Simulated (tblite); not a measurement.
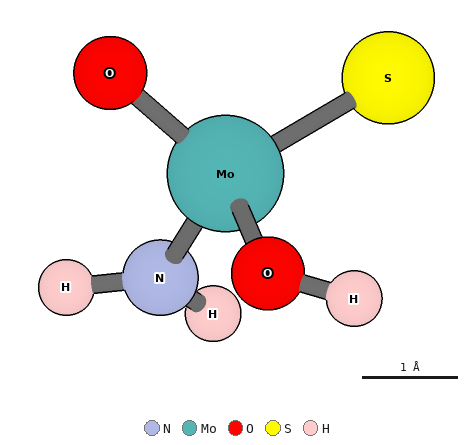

**Figure 1.** The input geometry (ball-and-stick view, seen at a tilt). Sticks mark near contacts. Bond lengths as drawn: H–N 1.01 Å, H–O 0.96 Å, Mo–N 1.91 Å, Mo–O 1.67 to 1.87 Å and Mo–S 2.12 Å.

**Dissociation calculation, with input and output: MoNH3SO2**

System: MoNH3SO2, SMILES [NH2][Mo](=[O])([OH])=[S].
Method: GFN1-xTB, U-SCC (tblite 0.8.0).

The geometry comes from this level: PBE0-D4/def2-TZVP.

### Log
```
whole molecule: E = -20.10168719 Eh
fragment a: Mo O O S H   fragment b: N H H
a(+0, 1) + b(+0, 1): E(a) = -15.747582, E(b) = -4.196266 Eh, snapping energy 4.295 eV
a(+1, 0) + b(-1, 0): E(a) = -15.255084, E(b) = -4.371003 Eh, snapping energy 12.942 eV
a(-1, 0) + b(+1, 0): E(a) = -15.983239, E(b) = -3.545825 Eh, snapping energy 15.582 eV
```

This output came from the following input.

### The input (job.py)
```python
import json
import numpy as np
from tblite.interface import Calculator
from tblite.interface import symbols_to_numbers

symbols = list(map(str, np.loadtxt("start.xyz", skiprows=2, usecols=0, dtype=str, ndmin=1)))
numbers = np.array(symbols_to_numbers(symbols))
positions = np.loadtxt("start.xyz", skiprows=2, usecols=(1, 2, 3), ndmin=2) / 0.5291772

def run(atoms, charge, uhf):
    tb = Calculator("GFN1-xTB", numbers[atoms], positions[atoms], charge=charge, uhf=uhf)
    tb.set("verbosity", 0)
    tb.add("spin-polarization", 1.0)
    return tb.singlepoint()

result = run(list(range(len(numbers))), 0, 0)
a, b = [1, 2, 3, 4, 7], [0, 5, 6]  # atoms on either side of the bond
channels = [[0, 1, 0, 1], [1, 0, -1, 0], [-1, 0, 1, 0]]  # charge and unpaired electrons of a, then of b
print(f"whole molecule: E = {result.get('energy'):.8f} Eh")
print("fragment a:", " ".join(symbols[i] for i in a), "  fragment b:", " ".join(symbols[i] for i in b))
de = []
for qa, na, qb, nb in channels:
    ea, eb = run(a, qa, na).get("energy"), run(b, qb, nb).get("energy")
    de.append(float(ea + eb - result.get("energy")))
    print(f"a({qa:+d}, {na}) + b({qb:+d}, {nb}): E(a) = {ea:.6f}, E(b) = {eb:.6f} Eh, snapping energy {de[-1] * 27.211386:.3f} eV")
out = {k: np.asarray(result.get(k)).tolist() for k in ("energy", "gradient", "charges", "dipole", "orbital-energies", "orbital-occupations")}
out.update(symbols=symbols, positions=(positions * 0.529177210903).tolist(), snap=de)
json.dump(out, open("results.json", "w"))
```

### File start.xyz
```
8
start geometry
N     -0.666700     0.660800     1.062500
Mo     0.508200    -0.299900    -0.105000
O      1.297500    -1.450400     0.813500
O     -0.470700    -1.174400    -1.442000
S      1.849000     1.088100    -0.972300
H     -0.958300     0.291400     1.955700
H     -0.911200     1.633800     0.957300
H     -0.555800    -0.806600    -2.325500
```

Run as:
```bash
python job.py
```

### Summary

| quantity | value |
| --- | --- |
| outcome | converged |
| total energy | −20.101687 hartree |
| basis functions | 36 |
| largest force | 1.747 eV/Å |
| HOMO | −11.54 eV |
| LUMO | −7.79 eV |
| dipole moment | 6.66 D |
| hardware | 1 thread of Intel Xeon @ 2.50GHz (Skylake/Cascade Lake), 189 GiB of memory available, shared host |
| peak memory | 0.068 GiB |

Cost: the tblite run behind this (8 atoms in its input) took 0.46 s of wall time on one thread of Intel Xeon at 2.5 GHz (Skylake/Cascade Lake). The machine was shared with other jobs, which can slow a run.
